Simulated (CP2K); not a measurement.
**C3H7BS (SMILES C=CBSC): a chain of runs**

We compute a structure relaxation (singlet C3H7BS, AM1), then energy and forces (triplet C3H7BS, AM1), then a geometry optimisation (triplet C3H7BS, AM1) of C3H7BS. 

The calculation is run with CP2K 2026.2.

5 further runs of the same task are left out: 3 that didn't finish, 2 set aside as unsound or not needed.

## 1. The structure to begin with

The species is C3H7BS (12 atoms), meant as a singlet with charge 0. SMILES: `C=CBSC`. The shape is that of a GFN2-xTB optimisation. This is one conformer, not always the lowest. The run starts from this shape.

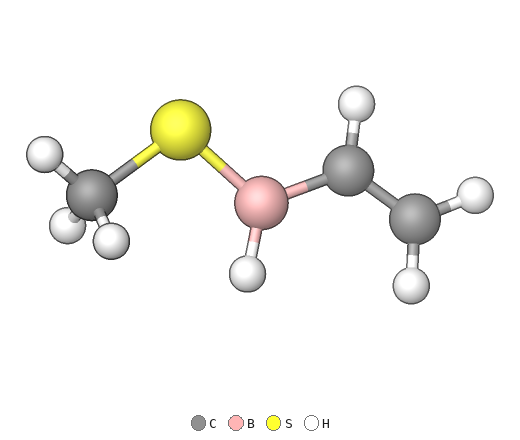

The structure, seen from a chosen angle (carbon grey, boron pink, sulfur yellow, hydrogen white).

## 2. A geometry optimisation at AM1 (run 1)

Input file mol.inp:

```
&global
  project_name mol
  run_type GEO_OPT
  print_level LOW
&end global

&motion
  &geo_opt
    optimizer BFGS
    max_iter 100
    max_force 4.5E-04
    rms_force 3.0E-04
  &end geo_opt
  &print
    &trajectory
      &each
        geo_opt 1
      &end each
    &end trajectory
    &forces ON
      &each
        geo_opt 1
      &end each
    &end forces
    &restart OFF
    &end restart
    &restart_history OFF
    &end restart_history
  &end print
&end motion

&force_eval
  method QUICKSTEP
  &dft
    &qs
      method AM1
      eps_default 1.0E-10
      &se
        &coulomb
          cutoff [angstrom] 50
          rc_range [angstrom] 0
        &end coulomb
        &exchange
          cutoff [angstrom] 50
          rc_range [angstrom] 0
        &end exchange
      &end se
    &end qs
    &poisson
      periodic NONE
      poisson_solver ANALYTIC
    &end poisson
    &scf
      scf_guess ATOMIC
      eps_scf 1.0E-07
      max_scf 100
      added_mos 2
      &diagonalization
        algorithm STANDARD
      &end diagonalization
      &mixing
        method DIRECT_P_MIXING
        alpha 0.4
      &end mixing
    &end scf
    &print
      &moments
        periodic F
        reference COM
        max_moment 1
      &end moments
      &mulliken OFF
      &end mulliken
      &hirshfeld OFF
      &end hirshfeld
    &end print
  &end dft
  &subsys
    &cell
      abc 14.1 15.9 13.9
      periodic NONE
    &end cell
    &coord
      C      5.733610    10.222410     8.259440
      C      5.820660     8.900020     8.118680
      B      6.846530     8.195960     7.203280
      S      6.899600     6.430740     7.195200
      C      8.227560     6.056850     5.995340
      H      6.390900    10.886480     7.720560
      H      5.014740    10.695400     8.910930
      H      5.129570     8.292320     8.694450
      H      7.593780     8.789360     6.525580
      H      8.496430     5.013520     6.125860
      H      9.085260     6.692600     6.189410
      H      7.853570     6.220450     4.989070
    &end coord
  &end subsys
&end force_eval
```

Command:

```
$ OMP_NUM_THREADS=1 cp2k.psmp -i mol.inp > mol.out 2>&1
```

Output, cut to the lines that bear on the results:

```text
CP2K| version string:                                       CP2K version 2026.2
[...]
 GLOBAL| Method name                                                        CP2K
[...]
 GLOBAL| Run type                                                        GEO_OPT
[...]
                             - Atoms:                                         12
[...]
                             - Spherical basis functions:                     27
[...]
 Number of electrons:                                                         28
[...]
     1 P_Mix/Diag. 0.40E+00    0.0     0.79934207       -19.7996191023 -1.98E+01
[...]
  *** SCF run converged in    17 steps ***
[...]
 ENERGY| Total FORCE_EVAL ( QS ) energy [hartree]            -27.344302503789301
[...]
 OPT| Step number                                                              0
[...]
 OPT| Total energy [hartree]                                      -27.3443025038
[...]
 OPT| Step number                                                              7
[...]
 OPT| Total energy [hartree]                                      -27.3499816234
[...]
 OPT| Step number                                                              8
[...]
 OPT| Total energy [hartree]                                      -27.3499836784
[...]
 ***                    GEOMETRY OPTIMIZATION COMPLETED                      ***
[...]
    10 DIIS/Diag.  0.34E-07    0.0     0.00000004       -27.3499836784 -8.53E-14
  *** SCF run converged in    10 steps ***
  Core-core repulsion energy [eV]:                           1785.05936343481176
  Core Hamiltonian energy [eV]:                             -1134.01285143492396
  Two-electron integral energy [eV]:                        -2790.55483268860735
  Electronic energy [eV]:                                   -2529.29026777922718
  Total energy [eV]:                                         -744.23090434441576
  Atomic reference energy [eV]:                               744.48268199194251
  Heat of formation [kcal/mol]:                                 5.80613094381122
[...]
 SE_DIPOLE| Moment [Debye]         -0.76747557      -0.46055016       0.64756572
 SE_DIPOLE| Derivative [a.u.]       0.00000000       0.00000000       0.00000000
 ENERGY| Total FORCE_EVAL ( QS ) energy [hartree]            -27.349983678433951
[...]
```

Wall time 0.46 s (1 thread of Arm Neoverse V1, shared host).

Step by step:

```csv
step,energy from the first frame kept (eV),largest force (eV/Å)
1,0.0000,0.9065
2,-0.0262,0.3982
3,-0.0351,0.1625
4,-0.0389,0.1279
5,-0.0402,0.0890
6,-0.0406,0.0467
7,-0.0408,0.0192
8,-0.0409,0.0102
9,-0.0409,0.0102
```

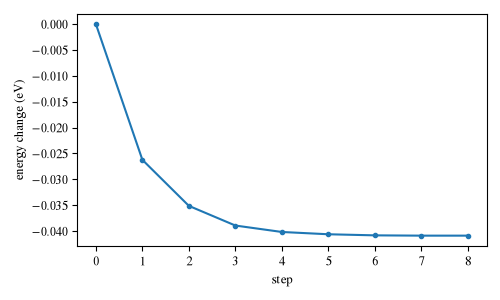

Energy along the run.

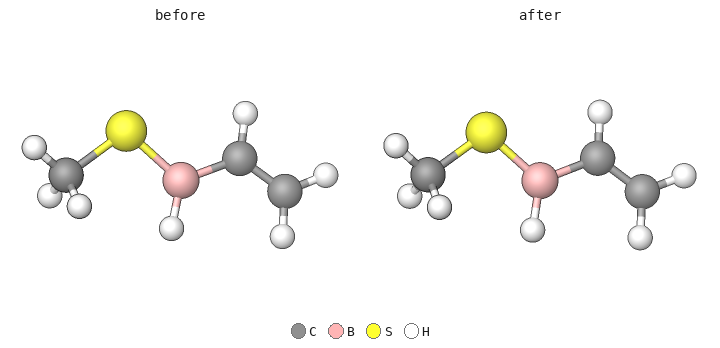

Before and after, at one scale.

After the run. Bond lengths: C1–C2 1.332 Å, C2–B3 1.524 Å, B3–S4 1.725 Å, S4–C5 1.763 Å, C1–H6 1.100 Å, C1–H7 1.099 Å, C2–H8 1.098 Å, B3–H9 1.191 Å, C5–H10 1.114 Å, C5–H11 1.112 Å, C5–H12 1.112 Å. Some angles: C1–C2–B3 122.5°, C2–B3–S4 118.0°, B3–S4–C5 103.8°, C1–C2–H8 122.1°, B3–C2–H8 115.4°, C2–C1–H6 122.4°, C2–C1–H7 122.7°, C2–B3–H9 120.5°, S4–B3–H9 121.5°, S4–C5–H10 106.5°.

## 3. The triplet: energy and forces at AM1 (run 2)

Input file mol.inp:

```
&GLOBAL
    PROJECT mol
    RUN_TYPE ENERGY_FORCE
    PRINT_LEVEL MEDIUM
&END GLOBAL

&FORCE_EVAL
    METHOD QUICKSTEP
    &DFT
        MULTIPLICITY 3
        UNRESTRICTED_KOHN_SHAM T
        &QS
            METHOD AM1
            EPS_DEFAULT 1.0E-10
            &SE
                &COULOMB
                    CUTOFF [angstrom] 50
                    RC_RANGE [angstrom] 0
                &END COULOMB
                &EXCHANGE
                    CUTOFF [angstrom] 50
                    RC_RANGE [angstrom] 0
                &END EXCHANGE
            &END SE
        &END QS
        # isolated system
        &POISSON
            PERIODIC NONE
            POISSON_SOLVER ANALYTIC
        &END POISSON
        # self-consistent field
        &SCF
            SCF_GUESS ATOMIC
            EPS_SCF 1.0E-07
            MAX_SCF 80
            ADDED_MOS 2
            &DIAGONALIZATION
                ALGORITHM STANDARD
            &END DIAGONALIZATION
            &MIXING
                METHOD DIRECT_P_MIXING
                ALPHA 0.4
            &END MIXING
        &END SCF
        &PRINT
            &MOMENTS
                PERIODIC F
                REFERENCE COM
                MAX_MOMENT 1
            &END MOMENTS
            &MO ON
                ENERGIES T
                OCCUPATION_NUMBERS T
                NDIGITS 6
                &EACH
                    QS_SCF 0
                &END EACH
                ADD_LAST NUMERIC
            &END MO
            &HIRSHFELD OFF
            &END HIRSHFELD
        &END PRINT
    &END DFT
    # atoms, cell and kinds
    &SUBSYS
        &CELL
            ABC 14.1 15.9 13.9
            PERIODIC NONE
        &END CELL
        &COORD
            C      5.749648    10.192570     8.248489
            C      5.827513     8.868654     8.122384
            B      6.845910     8.191931     7.213072
            S      6.897928     6.467370     7.196206
            C      8.175990     6.095374     6.040723
            H      6.415634    10.876588     7.702819
            H      5.018798    10.685158     8.904980
            H      5.160246     8.189564     8.669865
            H      7.583928     8.843211     6.541949
            H      8.437966     5.023412     6.192410
            H      9.081201     6.720368     6.203854
            H      7.825360     6.239548     4.995020
        &END COORD
    &END SUBSYS
    # extra output
    &PRINT
        &FORCES ON
        &END FORCES
    &END PRINT
&END FORCE_EVAL
```

Command:

```
$ OMP_NUM_THREADS=1 cp2k.psmp -i mol.inp -o mol.out
```

Output:

```text
CP2K| version string:                                       CP2K version 2026.2
 CP2K| Input file name                                                   mol.inp

 GLOBAL| Basis set file name                                           BASIS_SET
 GLOBAL| Potential file name                                           POTENTIAL
 GLOBAL| Coordinate file name                                      __STD_INPUT__
 GLOBAL| Method name                                                        CP2K
 GLOBAL| Project name                                                        mol
 GLOBAL| Run type                                                   ENERGY_FORCE
 GLOBAL| FFT library                                                       FFTW3
 GLOBAL| Diagonalization library                                       ScaLAPACK
 GLOBAL| Global print level                                               MEDIUM
 GLOBAL| Total number of message passing processes                             1
 GLOBAL| Number of threads for this process                                    1
 GLOBAL| CPU model name                                                  UNKNOWN

 CELL| Volume [angstrom^3]:                                          3116.241000
 CELL| Vector a [angstrom]:      14.100     0.000     0.000   |a| =    14.100000
 CELL| Vector b [angstrom]:       0.000    15.900     0.000   |b| =    15.900000
 CELL| Vector c [angstrom]:       0.000     0.000    13.900   |c| =    13.900000
 CELL| Angle (b,c), alpha [degree]:                                    90.000000
 CELL| Angle (a,c), beta  [degree]:                                    90.000000
 CELL| Angle (a,b), gamma [degree]:                                    90.000000
 CELL| Numerically orthorhombic:                                             YES
 CELL| Periodicity                                                          NONE

 GENERATE|  Preliminary Number of Bonds generated:                             0
 GENERATE|  Achieved consistency in connectivity generation.

                                   2008 - 2015

 SEMIEMPIRICAL|                             Coulomb Integral cutoff/taper values
 SEMIEMPIRICAL| Cutoff [a.u.]                                             94.486
 SEMIEMPIRICAL| Taper  [a.u.]                                             94.486
 SEMIEMPIRICAL| Range  [a.u.]                                              0.000

 SEMIEMPIRICAL|                            Exchange Integral cutoff/taper values
 SEMIEMPIRICAL| Cutoff [a.u.]                                             94.486
 SEMIEMPIRICAL| Taper  [a.u.]                                             94.486
 SEMIEMPIRICAL| Range  [a.u.]                                              0.000

 ATOMIC KIND INFORMATION

  1. Atomic kind: C                                     Number of atoms:       3

     Orbital Basis Set                                             Carbon_STO-6G

       Number of orbital shell sets:                                           2
       Number of orbital shells:                                               2
       Number of primitive Cartesian functions:                               12
       Number of Cartesian basis functions:                                    4
       Number of spherical basis functions:                                    4
       Norm type:                                                              2

     AE Potential information for                                         Carbon
       Gaussian exponent of the core charge distribution:               3.373250
       Electronic configuration (s p d ...):                       2   2   0   0

  2. Atomic kind: B                                     Number of atoms:       1

     Orbital Basis Set                                              Boron_STO-6G

       Number of orbital shell sets:                                           2
       Number of orbital shells:                                               2
       Number of primitive Cartesian functions:                               12
       Number of Cartesian basis functions:                                    4
       Number of spherical basis functions:                                    4
       Norm type:                                                              2

     AE Potential information for                                          Boron
       Gaussian exponent of the core charge distribution:               2.974420
       Electronic configuration (s p d ...):                       2   1   0   0

  3. Atomic kind: S                                     Number of atoms:       1

     Orbital Basis Set                                             Sulfur_STO-6G

       Number of orbital shell sets:                                           2
       Number of orbital shells:                                               2
       Number of primitive Cartesian functions:                               12
       Number of Cartesian basis functions:                                    4
       Number of spherical basis functions:                                    4
       Norm type:                                                              2

     AE Potential information for                                         Sulfur
       Gaussian exponent of the core charge distribution:               1.922338
       Electronic configuration (s p d ...):                       2   4   0   0

  4. Atomic kind: H                                     Number of atoms:       7

     Orbital Basis Set                                           Hydrogen_STO-6G

[... 85 lines left out ...]
  Step     Update method      Time    Convergence         Total energy    Change
[... 14 lines left out ...]
    14 DIIS/Diag.  0.20E-02    0.0     0.02987085       -27.1801219188 -1.02E-03
    15 DIIS/Diag.  0.48E-02    0.0     0.02334072       -27.1841818752 -4.06E-03
    16 DIIS/Diag.  0.50E-02    0.0     0.00815880       -27.1819074155  2.27E-03
    17 DIIS/Diag.  0.49E-02    0.0     0.00137510       -27.1828939761 -9.87E-04
    18 DIIS/Diag.  0.49E-02    0.0     0.15798551       -27.1826951458  1.99E-04
    19 P_Mix/Diag. 0.40E+00    0.0     0.01232437       -27.1923898381 -9.69E-03
    20 DIIS/Diag.  0.11E-02    0.0     0.00820847       -27.1926757739 -2.86E-04
    21 DIIS/Diag.  0.24E-02    0.0     0.01038587       -27.1932095948 -5.34E-04
    22 DIIS/Diag.  0.27E-02    0.0     0.00605673       -27.1934492421 -2.40E-04
    23 DIIS/Diag.  0.27E-02    0.0     0.00096837       -27.1932976450  1.52E-04
    24 DIIS/Diag.  0.27E-02    0.0     0.04175854       -27.1933039009 -6.26E-06
    25 DIIS/Diag.  0.15E-02    0.0     0.01126827       -27.1934953890 -1.91E-04
    26 DIIS/Diag.  0.10E-02    0.0     0.01206302       -27.1938956197 -4.00E-04
    27 DIIS/Diag.  0.10E-02    0.0     0.01328106       -27.1942823249 -3.87E-04
    28 DIIS/Diag.  0.10E-02    0.0     0.01285810       -27.1946953923 -4.13E-04
    29 DIIS/Diag.  0.11E-02    0.0     0.00280450       -27.1950764048 -3.81E-04
    30 DIIS/Diag.  0.11E-02    0.0     0.00164775       -27.1951580178 -8.16E-05
    31 DIIS/Diag.  0.11E-02    0.0     0.00603812       -27.1951103380  4.77E-05
    32 DIIS/Diag.  0.10E-02    0.0     0.00040491       -27.1952828654 -1.73E-04
    33 DIIS/Diag.  0.10E-02    0.0     0.00645158       -27.1952912351 -8.37E-06
    34 DIIS/Diag.  0.10E-02    0.0     0.02947376       -27.1954749313 -1.84E-04
    35 DIIS/Diag.  0.11E-02    0.0     0.09751194       -27.1946249789  8.50E-04
    36 DIIS/Diag.  0.14E-02    0.0     0.00662616       -27.1975401664 -2.92E-03
    37 DIIS/Diag.  0.14E-02    0.0     0.13668566       -27.1977469704 -2.07E-04
    38 P_Mix/Diag. 0.40E+00    0.0     0.00611849       -27.1936357397  4.11E-03
    39 DIIS/Diag.  0.52E-03    0.0     0.01323275       -27.1937019204 -6.62E-05
    40 DIIS/Diag.  0.14E-02    0.0     0.03342320       -27.1941255676 -4.24E-04
    41 DIIS/Diag.  0.14E-02    0.0     0.02823754       -27.1930702328  1.06E-03
    42 DIIS/Diag.  0.13E-02    0.0     0.00636908       -27.1939964975 -9.26E-04
    43 DIIS/Diag.  0.13E-02    0.0     0.13689672       -27.1937989831  1.98E-04
    44 P_Mix/Diag. 0.40E+00    0.0     0.01010521       -27.1973905146 -3.59E-03
    45 DIIS/Diag.  0.80E-03    0.0     0.01498332       -27.1975568072 -1.66E-04
    46 DIIS/Diag.  0.17E-02    0.0     0.01256730       -27.1982181203 -6.61E-04
    47 DIIS/Diag.  0.22E-02    0.0     0.00230028       -27.1978119033  4.06E-04
    48 DIIS/Diag.  0.20E-02    0.0     0.00089305       -27.1978910918 -7.92E-05
    49 DIIS/Diag.  0.20E-02    0.0     0.05107875       -27.1979126630 -2.16E-05
    50 DIIS/Diag.  0.86E-03    0.0     0.01061804       -27.1989102206 -9.98E-04
    51 DIIS/Diag.  0.76E-03    0.0     0.00769715       -27.1989897278 -7.95E-05
    52 DIIS/Diag.  0.98E-03    0.0     0.00858942       -27.1990581584 -6.84E-05
    53 DIIS/Diag.  0.73E-03    0.0     0.00946240       -27.1989882239  6.99E-05
    54 DIIS/Diag.  0.32E-03    0.0     0.00632844       -27.1989472300  4.10E-05
    55 DIIS/Diag.  0.13E-03    0.0     0.00333382       -27.1989470218  2.08E-07
    56 DIIS/Diag.  0.12E-03    0.0     0.00058080       -27.1989485599 -1.54E-06
    57 DIIS/Diag.  0.11E-03    0.0     0.00071270       -27.1989493190 -7.59E-07
    58 DIIS/Diag.  0.91E-04    0.0     0.00051839       -27.1989504274 -1.11E-06
    59 DIIS/Diag.  0.79E-04    0.0     0.00036582       -27.1989512804 -8.53E-07
    60 DIIS/Diag.  0.76E-04    0.0     0.00049075       -27.1989517469 -4.67E-07
    61 DIIS/Diag.  0.71E-04    0.0     0.00094904       -27.1989514759  2.71E-07
    62 DIIS/Diag.  0.49E-04    0.0     0.00105619       -27.1989518303 -3.54E-07
    63 DIIS/Diag.  0.31E-04    0.0     0.00044707       -27.1989523457 -5.15E-07
    64 DIIS/Diag.  0.26E-04    0.0     0.00043333       -27.1989526230 -2.77E-07
    65 DIIS/Diag.  0.23E-04    0.0     0.00007677       -27.1989528413 -2.18E-07
    66 DIIS/Diag.  0.25E-04    0.0     0.00011837       -27.1989528726 -3.13E-08
    67 DIIS/Diag.  0.25E-04    0.0     0.00003898       -27.1989528766 -4.03E-09
    68 DIIS/Diag.  0.25E-04    0.0     0.00004814       -27.1989528809 -4.21E-09
    69 DIIS/Diag.  0.26E-04    0.0     0.00006277       -27.1989529077 -2.68E-08
    70 DIIS/Diag.  0.29E-04    0.0     0.00012784       -27.1989529352 -2.75E-08
    71 DIIS/Diag.  0.24E-04    0.0     0.00006373       -27.1989528849  5.03E-08
    72 DIIS/Diag.  0.25E-04    0.0     0.00004761       -27.1989529142 -2.93E-08
    73 DIIS/Diag.  0.24E-04    0.0     0.00002876       -27.1989528937  2.05E-08
    74 DIIS/Diag.  0.23E-04    0.0     0.00001176       -27.1989528813  1.24E-08
    75 DIIS/Diag.  0.24E-04    0.0     0.00022892       -27.1989528824 -1.10E-09
    76 DIIS/Diag.  0.17E-04    0.0     0.00033255       -27.1989528783  4.06E-09
    77 DIIS/Diag.  0.12E-04    0.0     0.00040836       -27.1989529115 -3.32E-08
    78 DIIS/Diag.  0.72E-05    0.0     0.00002773       -27.1989529840 -7.25E-08
    79 DIIS/Diag.  0.70E-05    0.0     0.00001215       -27.1989529873 -3.33E-09
    80 DIIS/Diag.  0.67E-05    0.0     0.00008603       -27.1989529885 -1.12E-09

  Leaving inner SCF loop after reaching    80 steps.

  Core-core repulsion energy [eV]:                           1785.05912932277874
  Core Hamiltonian energy [eV]:                             -1128.77921587851756
  Two-electron integral energy [eV]:                        -2792.80212741920104
  Electronic energy [eV]:                                   -2525.18027958811808

  Total energy [eV]:                                         -740.12115026533922

  Atomic reference energy [eV]:                               744.48268199194251
  Heat of formation [kcal/mol]:                               100.57931897055980

 *******************************************************************************
 *   ___                                                                       *
 *  /   \                                                                      *
 * [ABORT]                                                                     *
 *  \___/     SCF run NOT converged. To continue the calculation regardless,   *
 *    |             please set the keyword IGNORE_CONVERGENCE_FAILURE.         *
 *  O/|                                                                        *
 * /| |                                                                        *
 * / \                                                            qs_scf.F:702 *
 *******************************************************************************

 ===== Routine Calling Stack =====

            4 scf_env_do_scf
            3 qs_energies
            2 qs_forces
            1 CP2K

Program received signal SIGABRT: Process abort signal.

Backtrace for this error:
#0  0x52a3098ef957 in ???
#1  0x52a32a1a4cac in __pthread_kill_implementation
#2  0x52a32a14bfb7 in raise
#3  0x52a32a135d37 in abort
#4  0x52a309fc2d83 in ???
#5  0x52a309fc4297 in ???
#6  0x52a30ae999ab in ???
#7  0x52a30aea3c7b in ???
#8  0x52a30ad1555b in ???
#9  0x52a309ba4d13 in ???
#10  0x52a30999a0cf in ???
#11  0x52a30a27745f in ???
#12  0x52a30a279d0b in ???
#13  0x52a309990db3 in ???
#14  0x52a30998ef13 in ???
#15  0x52a32a136573 in __libc_start_call_main
#16  0x52a32a136657 in __libc_start_main_impl
#17  0x52a30998f06f in ???
#18  0xffffffffffffffff in ???
```

It took 0.42 s on 1 thread of Arm Neoverse V1, shared host.

No converged result was reached.

[end of part 1 of 2]
